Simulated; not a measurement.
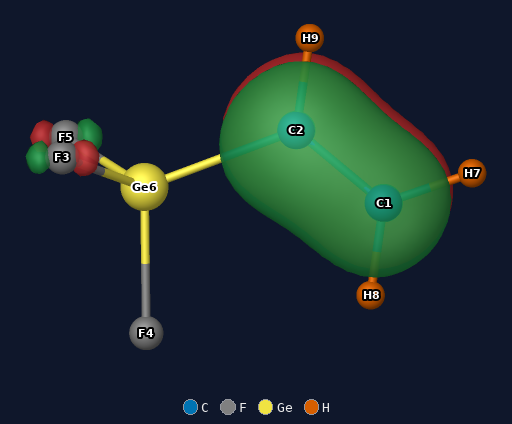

C2H3F3Ge (SMILES C=[CH][Ge]([F])([F])[F]). One frontier orbital at ±0.15 Å⁻³ᐟ² (green and red are the two phases), seen across its widest extent.

Geometry: PBE0-D4/def2-SVP.

All numbers below come from isolated molecule in a Gaussian basis; Kohn-Sham density functional theory, functional PBE0.

```xyz
9

C     0.7830   -1.3135    0.4373
C    -0.1828   -0.4261    0.6896
F    -2.0179    1.0606   -1.2399
F     0.6672    0.9325   -1.8087
F    -0.2711    2.5794    0.1815
Ge   -0.4619    1.0209   -0.5143
H     0.9697   -2.1574    1.1096
H     1.4236   -1.2339   -0.4467
H    -0.8212   -0.5088    1.5747
```

Which orbital is it: HOMO or LUMO?

Answer. The HOMO, at −9.38 eV. By Hirshfeld shares it lies mainly on C2 (about 45 %), C1 (about 40 %) and Ge6 (about 5 %); π-bonding across C2–C1.

Cost: the run behind this (9 atoms in its input) took 7.8 s of wall time on 2 threads of Intel Xeon Platinum 8259CL (Skylake/Cascade Lake). The host was shared with other jobs. The program was a development build.
